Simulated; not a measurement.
CH₄SSe: several calculations on one system

**1. Relaxation**

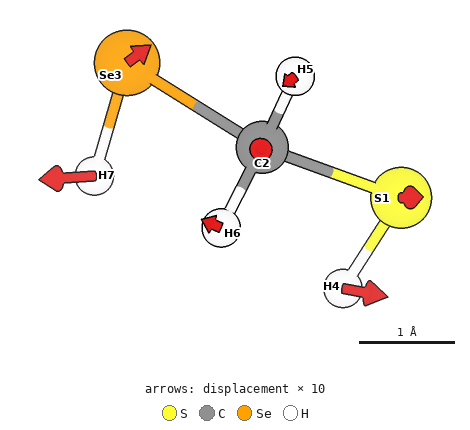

This is a relaxation of CH4SSe. The starting structure is drawn; red arrows show the displacements, 10 times their true length. The two geometries are superimposed by the best rigid fit.

A ball-and-stick model, seen from a free direction.

The run was meant to prepare an end point of a later path (torsion) calculation, from a guessed geometry; whether the relaxed structure still is that end point isn't judged here.

All numbers below come from an electronic-structure code, RKS PBE0-D4/def2-SVP.

Input file:
```yaml
crystal:
  periodic: [false, false, false]
  atoms:
    - { symbol: S, position_ang: [-1.64586, -0.21609, -0.11022] }
    - { symbol: C, position_ang: [-0.03802, 0.18867, 0.62204] }
    - { symbol: Se, position_ang: [1.48717, -0.93464, 0.04093] }
    - { symbol: H, position_ang: [-1.3398, 0.16285, -1.35087] }
    - { symbol: H, position_ang: [-0.13825, 0.01599, 1.69254] }
    - { symbol: H, position_ang: [0.20319, 1.23242, 0.4309] }
    - { symbol: H, position_ang: [1.47157, -0.44921, -1.32531] }
basis:
  gaussian: { orbitals: def2-SVP }
hamiltonian:
  xc: pbe0
  dispersion: d4
relax:
  f_tol: 0.015
  max_steps: 40
```

Launched with:
```bash
dft run input.yaml --threads 1 --pin off --max-ram 2048MiB --backend cpu --events-out ev --progress --plain --runs-dir out
```

What did the optimiser do to the structure, and how much energy did it gain?

Answer. The largest move after the best rigid fit is that of H7, 0.071 Å. By element the largest moves are H 0.071 Å, Se 0.033 Å, S 0.033 Å, C 0.032 Å. Some distances before and after: C2–Se3 1.981 → 1.957 Å, Se3–H7 1.450 → 1.471 Å, S1–H4 1.333 → 1.350 Å, C2–H5 1.089 → 1.099 Å. Bond angles that change, for instance: H5–C2–H6 110.2° → 107.4°. The energy falls by 0.025 eV in 6 geometry steps. The largest force component goes from 0.75 to 0.0028 eV/Å.

**2. Relaxation**

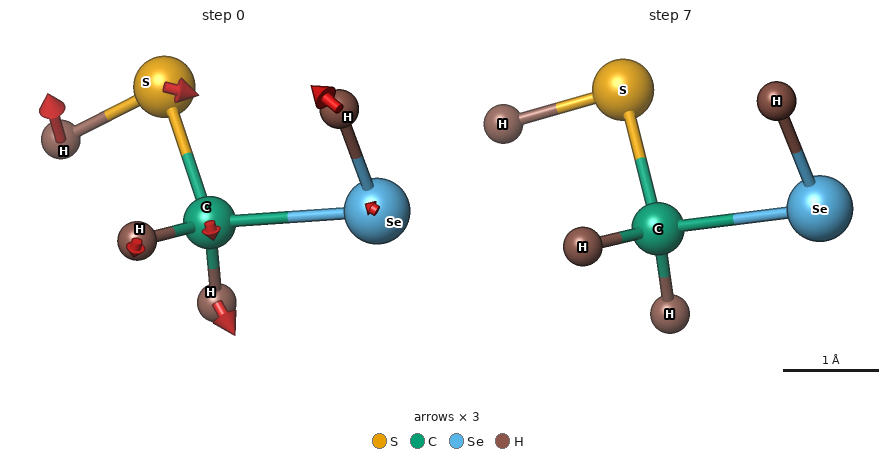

The structure of CH$_{4}$SSe before (left) and after (right) a relaxation, at one scale. The red arrows give the displacements, magnified 3 times.

A ball-and-stick model, seen from a free direction.

The run was meant to prepare an end point of a later path (torsion) calculation, from a guessed geometry; whether the relaxed structure still is that end point isn't judged here.

Computed with an electronic-structure code, RKS PBE0-D4/def2-SVP.

The input:
```yaml
crystal:
  periodic: [false, false, false]
  atoms:
    - { symbol: S, position_ang: [-1.64586, -0.21609, -0.11022] }
    - { symbol: C, position_ang: [-0.03802, 0.18867, 0.62204] }
    - { symbol: Se, position_ang: [0.07285, 0.0608, 2.59614] }
    - { symbol: H, position_ang: [-1.3398, 0.16285, -1.35087] }
    - { symbol: H, position_ang: [0.1505, 1.23464, 0.3849] }
    - { symbol: H, position_ang: [0.73564, -0.44055, 0.18654] }
    - { symbol: H, position_ang: [-0.09391, -1.37926, 2.62613] }
basis:
  gaussian: { orbitals: def2-SVP }
hamiltonian:
  xc: pbe0
  dispersion: d4
relax:
  f_tol: 0.015
  max_steps: 40
```

Command:
```bash
dft run input.yaml --threads 1 --pin off --max-ram 2048MiB --backend cpu --events-out ev --progress --plain --runs-dir out
```

### What changed between the two?

H4 moves most after the best rigid fit: 0.23 Å. By element the largest moves are H 0.23 Å, S 0.13 Å, C 0.07 Å, Se 0.05 Å. Some distances before and after: C2–Se3 1.981 → 1.946 Å, Se3–H7 1.450 → 1.472 Å, S1–H4 1.333 → 1.354 Å, C2–H5 1.089 → 1.100 Å. Bond angles that change, for instance: S1–C2–Se3 116.0° → 110.5°, S1–C2–H5 106.3° → 111.5°. The energy falls by 1.78 kcal/mol in 7 geometry steps. The largest force component goes from 0.79 to 0.01 eV/Å.

**3. Path**

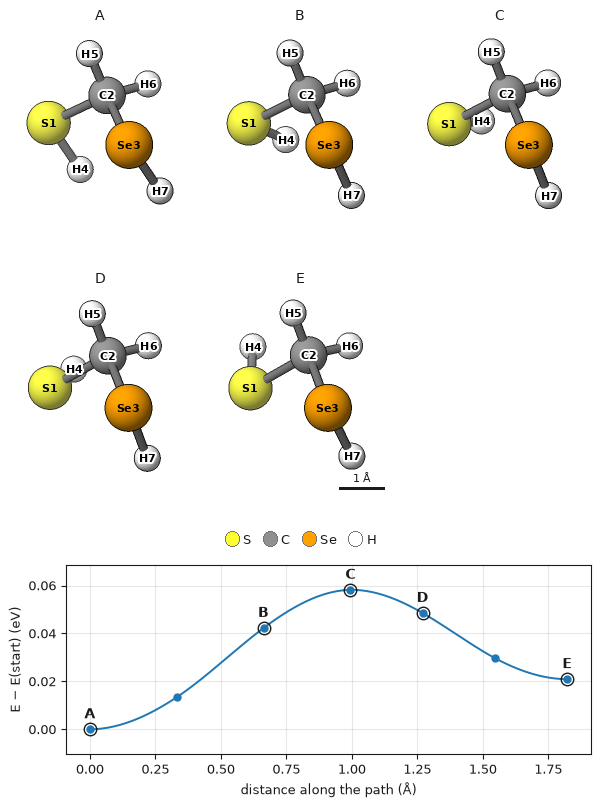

A nudged-elastic-band calculation for CH4SSe. Images are numbered from 0 (start) to 6 (end). Frames A to E are images 0, 2, 3, 4, 6. A ball-and-stick model, seen from a free direction.

Theory: RKS PBE0-D4/def2-SVP.

The input:
```yaml
crystal:
  periodic: [false, false, false]
  atoms:
    - { symbol: S, position_ang: [-1.667464, -0.206409, -0.087216] }
    - { symbol: C, position_ang: [-0.037997, 0.174044, 0.594128] }
    - { symbol: Se, position_ang: [1.466459, -0.955985, 0.054911] }
    - { symbol: H, position_ang: [-1.390399, 0.151459, -1.359358] }
    - { symbol: H, position_ang: [-0.127676, 0.023578, 1.679341] }
    - { symbol: H, position_ang: [0.226445, 1.226446, 0.429355] }
    - { symbol: H, position_ang: [1.530633, -0.413142, -1.311152] }
basis:
  gaussian: { orbitals: def2-SVP }
hamiltonian:
  xc: pbe0
  dispersion: d4
neb:
  order_check: false
  images: 5
  f_tol: 0.05
  max_iterations: 60
  initial_path: idpp
  final_atoms:
    - { symbol: S, position_ang: [-1.29221675, -0.45278099, -0.69877824] }
    - { symbol: C, position_ang: [0.007921, 0.14876381, 0.41418416] }
    - { symbol: Se, position_ang: [1.60567439, -0.94998796, 0.25356116] }
    - { symbol: H, position_ang: [-2.15449001, 0.57137436, -0.49682428] }
    - { symbol: H, position_ang: [-0.29039202, 0.0572942, 1.46873078] }
    - { symbol: H, position_ang: [0.26173632, 1.1960303, 0.20432687] }
    - { symbol: H, position_ang: [1.86176807, -0.57070272, -1.14519145] }
```

Launched with:
```bash
dft run input.yaml --threads 1 --pin off --max-ram 2048MiB --backend cpu --events-out ev --progress --plain --runs-dir out
```

Q: Read off the barrier and say what moves.

A: The energy climbs by 0.058 eV to image 3 and then falls by 0.037 eV, so the end point sits at +0.021 eV. The motion is a rotation about the S1–C2 bond by about 105°. No bond forms or breaks between the ends. Bond angles that change up to the highest image, for instance: S1–C2–H5 105.7° → 109.6°, S1–C2–Se3 117.9° → 114.9°. The band converged in 7 iterations. The largest component of the band force went from 0.85 to 0.049 eV/Å. The climbing image converged on the top of the path. Its vibrational analysis gives one imaginary mode (202i cm⁻¹), as a transition state must have.

The run took 2.2 min on 1 thread of Arm Neoverse V1 (shared host), peak memory 0.17 GiB.
